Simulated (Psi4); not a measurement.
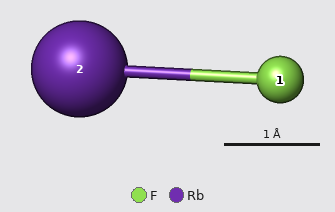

Fig. 1: The input geometry (ball-and-stick view, seen at a tilt; atoms are numbered from 1 in the order of the input). Sticks mark near contacts. Bond lengths as drawn: F–Rb 2.20 Å.

# Excited-state calculation, with input and output: RbF (part 1 of 2)

- system: RbF, SMILES [F][Rb]
- method: EOM-CCSD/def2-TZVP, RHF, core potentials def2 (Psi4 1.11)

The geometry comes from this level: GFN2-xTB.

## Log
```
Psi4 1.11 release

   => Loading Basis Set <=

    Name: DEF2-TZVP
    Role: ORBITAL
    Keyword: BASIS

    !!!  WARNING: ECP capability is in beta. Please check occupations closely.  !!!

         ---------------------------------------------------------
                                   SCF
                              RHF Reference
                        1 Threads,   1525 MiB Core
         ---------------------------------------------------------

  ==> Geometry <==

    Molecular point group: c1
    Full point group: C_inf_v

    Geometry (in Angstrom), charge = 0, multiplicity = 1:

       Center              X                  Y                   Z               Mass
    ------------   -----------------  -----------------  -----------------  -----------------
         F            0.000000000000     0.000000000000     0.000000000000    18.998403162730
         RB           0.000000000000     0.000000000000     2.197590000000    84.911789737900

  Running in c1 symmetry.

  Rotational constants: A = ************  B =      0.04111  C =      0.04111 [cm^-1]
  Rotational constants: A = ************  B =   1232.41185  C =   1232.41185 [MHz]
  Nuclear repulsion =   19.504709278923730

  Charge       = 0
  Multiplicity = 1
  Electrons    = 18
  Nalpha       = 9
  Nbeta        = 9

  ==> Algorithm <==

  SCF Algorithm Type is PK.
  DIIS enabled.
  MOM disabled.
  Fractional occupation disabled.
  Guess Type is SAPGAU.
  Energy threshold   = 1.00e-08
  Density threshold  = 1.00e-08
  Integral threshold = 1.00e-12

  ==> Primary Basis <==

  Basis Set: DEF2-TZVP
    Blend: DEF2-TZVP
    Number of shells: 24
    Number of basis functions: 64
    Number of Cartesian functions: 72
    Spherical Harmonics?: true
    Max angular momentum: 3

  Core potential: DEF2-TZVP
    Number of shells: 4
    Number of ECP primitives: 10
    Number of ECP core electrons: 28
    Max angular momentum: 3

   => Loading Basis Set <=

    Name: SAP_HELFEM_LARGE
    Role: ORBITAL
    Keyword: SAPGAU_BASIS

  ==> Integral Setup <==

  Using in-core PK algorithm.
   Calculation information:
      Number of atoms:                   2
      Number of AO shells:              24
      Number of primitives:             37
      Number of atomic orbitals:        72
      Number of basis functions:        64

      Integral cutoff                 1.00e-12
      Number of threads:                 1

  Performing in-core PK
  Using 4328480 doubles for integral storage.
  We computed 43483 shell quartets total.
  Whereas there are 45150 unique shell quartets.

  ==> DiskJK: Disk-Based J/K Matrices <==

    J tasked:                  Yes
    K tasked:                  Yes
    wK tasked:                  No
    Memory [MiB]:             1144
    Schwarz Cutoff:          1E-12

    Using symmetric orthogonalization.
  Minimum eigenvalue in the overlap matrix is 1.6845747943E-02.
  Reciprocal condition number of the overlap matrix is 4.6754453341E-03.

  ==> Pre-Iterations <==

   -------------------------------------------------------
    Irrep   Nso     Nmo     Nalpha   Nbeta   Ndocc  Nsocc
   -------------------------------------------------------
     A         64      64       9       9       9       0
   -------------------------------------------------------
    Total      64      64       9       9       9       0
   -------------------------------------------------------

  ==> Iterations <==

                        Total Energy        Delta E     RMS |[F,P]|

   @RHF iter   1:   -73.44811212478147   -7.34481e+01   1.18089e-02 EDIIS/DIIS
   @RHF iter   2:  -116.25671622176941   -4.28086e+01   7.73765e-02 EDIIS/DIIS
   @RHF iter   3:  -123.03756932656714   -6.78085e+00   1.11977e-02 EDIIS/DIIS
   @RHF iter   4:  -121.46764048312878    1.56993e+00   3.86543e-02 EDIIS/DIIS
   @RHF iter   5:  -122.31408306291516   -8.46443e-01   2.77204e-02 EDIIS/DIIS
   @RHF iter   6:  -123.05202032582849   -7.37937e-01   1.34819e-02 EDIIS/DIIS
   @RHF iter   7:  -123.30875699374073   -2.56737e-01   1.70276e-03 EDIIS/DIIS
   @RHF iter   8:  -123.31416647312690   -5.40948e-03   1.46406e-04 EDIIS/DIIS
   @RHF iter   9:  -123.31420882766329   -4.23545e-05   2.78192e-05 DIIS
   @RHF iter  10:  -123.31421166827532   -2.84061e-06   1.16393e-05 DIIS
   @RHF iter  11:  -123.31421189347053   -2.25195e-07   2.55062e-06 DIIS
   @RHF iter  12:  -123.31421190682332   -1.33528e-08   1.87503e-07 DIIS
   @RHF iter  13:  -123.31421190695237   -1.29049e-10   4.62798e-08 DIIS
   @RHF iter  14:  -123.31421190695671   -4.34852e-12   5.86372e-09 DIIS
  Energy and wave function converged.

  ==> Post-Iterations <==

    Orbital Energies [Eh]
    ---------------------

    Doubly Occupied:

       1A    -26.044389     2A     -1.540815     3A     -1.316979
       4A     -0.777506     5A     -0.777506     6A     -0.768174
       7A     -0.414520     8A     -0.414520     9A     -0.409243

    Virtual:

      10A     -0.002308    11A      0.020613    12A      0.020613
      13A      0.029725    14A      0.036277    15A      0.036277
      16A      0.049346    17A      0.049346    18A      0.067912
      19A      0.083939    20A      0.115862    21A      0.115862
      22A      0.126007    23A      0.133195    24A      0.133195
      25A      0.177508    26A      0.177508    27A      0.237863
      28A      0.500394    29A      0.500394    30A      0.516078
      31A      0.516078    32A      0.559575    33A      0.736415
      34A      0.736415    35A      0.779344    36A      0.931910
      37A      0.953940    38A      0.953940    39A      0.989039
      40A      1.260953    41A      2.456931    42A      2.456931
      43A      2.484169    44A      2.484169    45A      2.690753
      46A      3.887063    47A      3.887063    48A      3.893779
      49A      4.384894    50A      7.608939    51A      7.608939
      52A      7.609074    53A      7.609074    54A      7.613759
      55A      7.613914    56A      7.613914    57A      9.086996
      58A      9.086996    59A      9.106993    60A      9.106993
      61A      9.233237    62A     13.259813    63A     39.499828
      64A     58.574909

    Final Occupation by Irrep:
              A
    DOCC [     9 ]
    NA   [     9 ]
    NB   [     9 ]

  @RHF Final Energy:  -123.31421190695671

   => Energetics <=

    Nuclear Repulsion Energy =             19.5047092789237304
    One-Electron Energy =                -220.7105372901891656
    Two-Electron Energy =                  77.8916161043087101
    Total Energy =                       -123.3142119069567144

Computation Completed

Properties will be evaluated at   0.000000,   0.000000,   0.000000 [a0]

Properties computed using the SCF density matrix

 Multipole Moments:

 ------------------------------------------------------------------------------------
     Multipole            Electronic (a.u.)      Nuclear  (a.u.)        Total (a.u.)
 ------------------------------------------------------------------------------------

 L = 1.  Multiply by 2.5417464519 to convert [e a0] to [Debye]
 Dipole X            :          0.0000000            0.0000000            0.0000000
 Dipole Y            :         -0.0000000            0.0000000           -0.0000000
 Dipole Z            :        -33.9865296           37.3755891            3.3890596
 Magnitude           :                                                    3.3890596

 ------------------------------------------------------------------------------------

	total time  =          1 seconds =       0.02 minutes
 MINTS: Wrapper to libmints.

   Calculation information:
      Number of threads:                 1
      Number of atoms:                   2
      Number of AO shells:              24
      Number of SO shells:              24
      Number of primitives:             37
      Number of atomic orbitals:        72
      Number of basis functions:        64

      Number of irreps:                  1
      Integral cutoff                 1.00e-12
      Number of functions per irrep: [  64 ]

 OEINTS: Overlap, kinetic, potential, dipole, and quadrupole integrals
         stored in file 35.

      Computing two-electron integrals...done
      Computed 441005 non-zero two-electron integrals.
        Stored in file 33.

	Wfn Parameters:
	--------------------
	Wavefunction         = CCSD
	Number of irreps     = 1
	Number of MOs        = 64
	Number of active MOs = 64
	AO-Basis             = NONE
	Semicanonical        = false
	Reference            = RHF
	Print Level          = 1

	IRREP	# MOs	# FZDC	# DOCC	# SOCC	# VIRT	# FZVR
	-----	-----	------	------	------	------	------
	 A	   64	    0	    9	    0	    55	    0
	Transforming integrals...
	IWL integrals will be deleted.
	(OO|OO)...
	Presorting SO-basis two-electron integrals.
	Sorting File: SO Ints (nn|nn) nbuckets = 1
	Constructing frozen core operators
	Starting first half-transformation.
	Sorting half-transformed integrals.
	First half integral transformation complete.
	Starting second half-transformation.
	Two-electron integral transformation complete.
	(OO|OV)...
	Starting second half-transformation.
	Two-electron integral transformation complete.
	(OO|VV)...
	Starting second half-transformation.
	Two-electron integral transformation complete.
	(OV|OO)...
	Starting first half-transformation.
	Sorting half-transformed integrals.
	First half integral transformation complete.
	Starting second half-transformation.
	Two-electron integral transformation complete.
	(OV|OV)...
	Starting second half-transformation.
	Two-electron integral transformation complete.
	(OV|VV)...
	Starting second half-transformation.
	Two-electron integral transformation complete.
	(VV|OO)...
	Starting first half-transformation.
	Sorting half-transformed integrals.
	First half integral transformation complete.
	Starting second half-transformation.
	Two-electron integral transformation complete.
	(VV|OV)...
	Starting second half-transformation.
	Two-electron integral transformation complete.
	(VV|VV)...
	Starting second half-transformation.
	Two-electron integral transformation complete.
	Frozen core energy     =      0.00000000000000

	Size of irrep 0 of <ab|cd> integrals:      9.151 (MW) /     73.205 (MB)
	Total:                                     9.151 (MW) /     73.205 (MB)

	Size of irrep 0 of <ia|bc> integrals:      1.497 (MW) /     11.979 (MB)
	Total:                                     1.497 (MW) /     11.979 (MB)

	Size of irrep 0 of tijab amplitudes:       0.245 (MW) /      1.960 (MB)
	Total:                                     0.245 (MW) /      1.960 (MB)

	Nuclear Rep. energy          =     19.50470927892373
	SCF energy                   =   -123.31421190695671
	One-electron energy          =   -220.71053910929714
	Two-electron energy          =     77.89161792341649
	Reference energy             =   -123.31421190695691

	total time  =          1 seconds =       0.02 minutes
            **************************
            *                        *
            *        CCENERGY        *
            *                        *
            **************************

    Nuclear Rep. energy (wfn)     =   19.504709278923730
    SCF energy          (wfn)     = -123.314211906956714
    Reference energy    (file100) = -123.314211906956913

    Input parameters:
    -----------------
    Wave function   =     CCSD
    Reference wfn   =     RHF
    Brueckner       =     No
    Memory (Mbytes) =     1600.0
    Maxiter         =    100
    R_Convergence   =     1.0e-07
    E_Convergence   =     1.0e-06
    Restart         =     Yes
    DIIS            =     Yes
    AO Basis        =     NONE
    ABCD            =     NEW
    Cache Level     =     2
    Cache Type      =     LOW
    Print Level     =     1
    Num. of threads =     1
    # Amps to Print =     10
    Print MP2 Amps? =     No
    Analyze T2 Amps =     No
    Print Pair Ener =     No
    Local CC        =     No
    SCS-MP2         =     False
    SCSN-MP2        =     False
    SCS-CCSD        =     False
```

Time and hardware: the Psi4 run behind this (2 atoms in its input) needed 11 s of wall time on one thread of AMD EPYC 9R45 (Zen 5). The command was `psi4 -i job.in -o job.out -n 1`. The host was shared, so the time is rough.
